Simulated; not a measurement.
**Fl: atomic calculation**

The neutral flerovium atom in the configuration [Rn] 5f14 6d10 7p4 (high spin). Computed at this level: scalar-relativistic Kohn-Sham, TASK exchange with Perdew-Wang LDA correlation, spin-polarised, spherical densities, finite nucleus (the in-house radial solver).

### Key numbers

```tsv
quantity	value
outcome	converged
total energy	−49235.1015 hartree
kinetic energy	66249.6679 hartree
electron–nucleus energy	−132173.8144 hartree
Hartree energy	17388.9692 hartree
exchange–correlation energy	−699.924148 hartree
radius at density 0.001 e/bohr³	5.07 bohr
SCF iterations	14
hardware	1 thread of Arm Neoverse V2, 23 GiB of memory available, shared host
```

### Input
```
Z 114
configuration [Rn] 5f14 6d10 7p4
relativity scalar-relativistic
functional task,pw
spin polarised
nucleus finite rms 6.1036 fm
c 137.035999084
```

Energies in input and log are in hartree, lengths in bohr (the nuclear radius in fm).

The run was one of a batch that the task file lists, launched with:
```bash
python <driver script> task.json out
```

### Output
```
1s      1   1.0000       -7426.06877958
2s      1   1.0000       -1527.84564880
2p      1   3.0000       -1132.44775106
3s      1   1.0000        -412.39514630
3p      1   3.0000        -307.04111382
3d      1   5.0000        -245.34195100
4s      1   1.0000        -119.49459395
4p      1   3.0000         -85.34862443
4d      1   5.0000         -61.82173393
4f      1   7.0000         -40.28928592
5s      1   1.0000         -31.91272750
5p      1   3.0000         -20.48451608
5d      1   5.0000         -11.81189998
5f      1   7.0000          -3.87542061
6s      1   1.0000          -6.34731297
6p      1   3.0000          -3.14978015
6d      1   5.0000          -0.81943168
7p      1   3.0000          -0.21708164
1s      2   1.0000       -7426.06779404
2s      2   1.0000       -1527.84553061
2p      2   3.0000       -1132.44733437
3s      2   1.0000        -412.39480034
3p      2   3.0000        -307.04072422
3d      2   5.0000        -245.34168905
4s      2   1.0000        -119.49406135
4p      2   3.0000         -85.34797333
4d      2   5.0000         -61.82107069
4f      2   7.0000         -40.28866998
5s      2   1.0000         -31.91141919
5p      2   3.0000         -20.48330766
5d      2   5.0000         -11.81035580
5f      2   7.0000          -3.87350397
6s      2   1.0000          -6.34459192
6p      2   3.0000          -3.15017489
6d      2   5.0000          -0.80724672
7p      2   1.0000          -0.13047016
Etot -49235.10148457753
Ekin 66249.66791491628
Encl -132173.81442457123
Eh 17388.9691732469
Exc -699.9241481694758
err 4.793162952397593e-06
it 14
```

### Orbitals

```csv
orbital,occupation,energy (eV),⟨r⟩ (bohr),outer maximum (bohr)
1s up,1,−202073.6,0.009468,0.00501
1s down,1,−202073.6,0.009468,0.00501
2s up,1,−41574.8,0.03980,0.0331
2s down,1,−41574.8,0.03980,0.0331
2p up,3,−30815.5,0.04060,0.0311
2p down,3,−30815.5,0.04060,0.0311
3s up,1,−11221.8,0.1042,0.0962
3s down,1,−11221.8,0.1042,0.0962
3p up,3,−8355.0,0.1145,0.105
3p down,3,−8355.0,0.1145,0.105
3d up,5,−6676.1,0.1060,0.0876
3d down,5,−6676.1,0.1060,0.0876
4s up,1,−3251.6,0.2222,0.213
4s down,1,−3251.6,0.2222,0.213
4p up,3,−2322.5,0.2511,0.241
4p down,3,−2322.4,0.2511,0.241
4d up,5,−1682.3,0.2596,0.244
4d down,5,−1682.2,0.2596,0.244
4f up,7,−1096.3,0.2459,0.205
4f down,7,−1096.3,0.2459,0.205
5s up,1,−868.390,0.4380,0.425
5s down,1,−868.354,0.4380,0.425
5p up,3,−557.412,0.5093,0.489
5p down,3,−557.379,0.5093,0.489
5d up,5,−321.418,0.5728,0.537
5d down,5,−321.376,0.5728,0.537
6s up,1,−172.719,0.8853,0.836
6s down,1,−172.645,0.8856,0.836
5f up,7,−105.456,0.6729,0.588
5f down,7,−105.403,0.6729,0.588
6p down,3,−85.721,1.106,1.02
6p up,3,−85.710,1.107,1.02
6d up,5,−22.298,1.525,1.28
6d down,5,−21.966,1.495,1.28
7p up,3,−5.907,3.161,2.69
7p down,1,−3.550,3.393,2.74
```

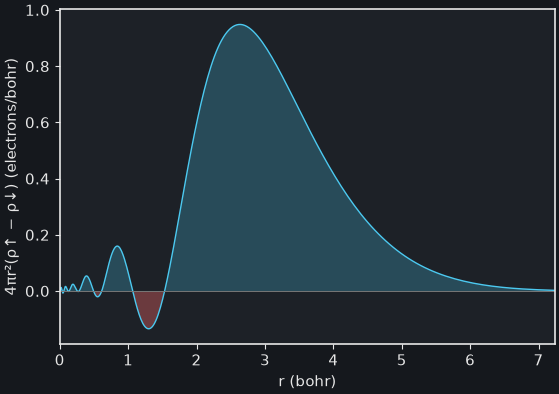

The radial spin density. The curve integrates to 2 unpaired electrons, held by 7p (+2). Its largest value, 0.948 electrons/bohr, lies near r = 2.6 bohr. Regions of the opposite sign hold 0.044 electrons in all, from the polarisation of filled shells.

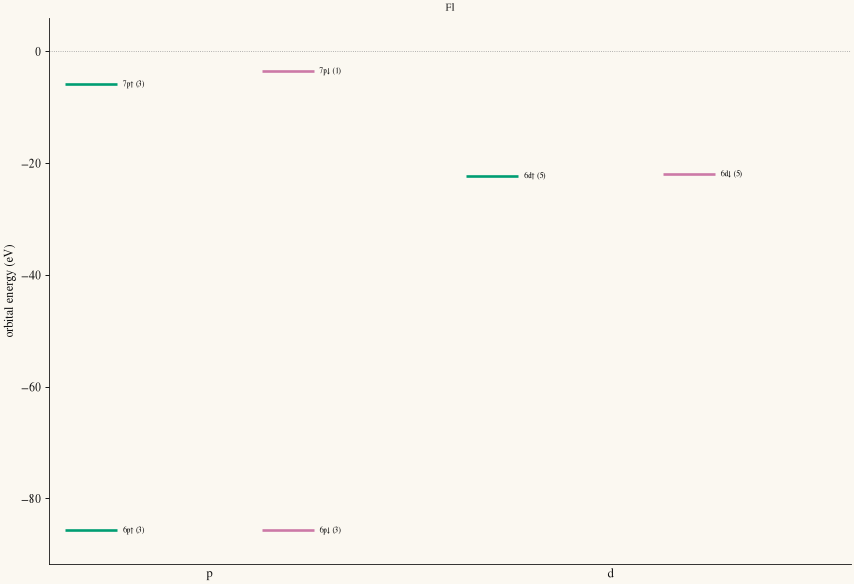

The outer levels are drawn by angular momentum (occupations in brackets, up spins at the left of each column and down spins at the right). The highest occupied level is 7p down at −3.55 eV. From the top down the occupied levels run 7p down (−3.55 eV), 7p up (−5.91 eV), 6d down (−22.0 eV), 6d up (−22.3 eV), 6p up (−85.7 eV), 6p down (−85.7 eV). The largest exchange splitting (down less up) among the shells drawn in both spins is that of 7p, 2.36 eV.

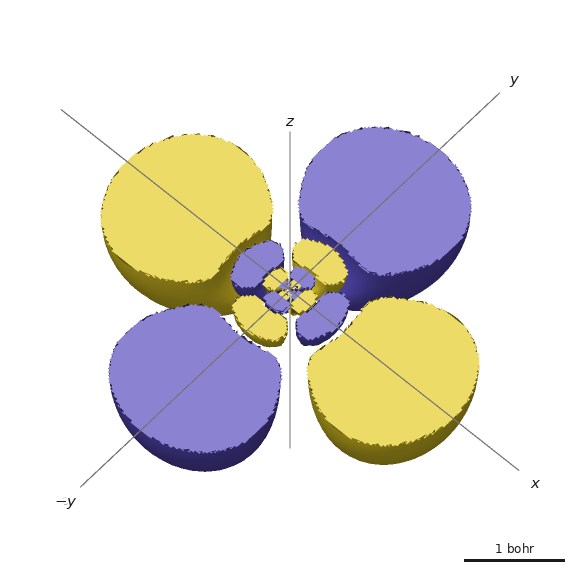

The 6d(x²−y²) orbital of down spin. The surface of constant |ψ| that holds about 80 % of the electron is drawn, yellow where ψ is positive and blue where it is negative, with the half in front of the xy plane cut away and the cut face painted. The radial function comes from the spherical calculation and is multiplied by a real spherical harmonic; the overall sign is chosen so that the largest lobe of P(r) is positive; at the scalar-relativistic level it is the large component. It has two nodal planes at 45° to x and y and 3 radial nodes, at r = 0.116, 0.293 and 0.682 bohr. The outermost maximum of P² lies at 1.28 bohr, ⟨r⟩ = 1.50 bohr, 90 % of the charge lies within 2.21 bohr, and the eigenvalue is −22.0 eV, with 5 electrons in the shell for this spin.

Cost: the run behind this took 0.37 s (wall time) on one thread of Arm Neoverse V2. The machine was shared with other jobs, which can slow a run.
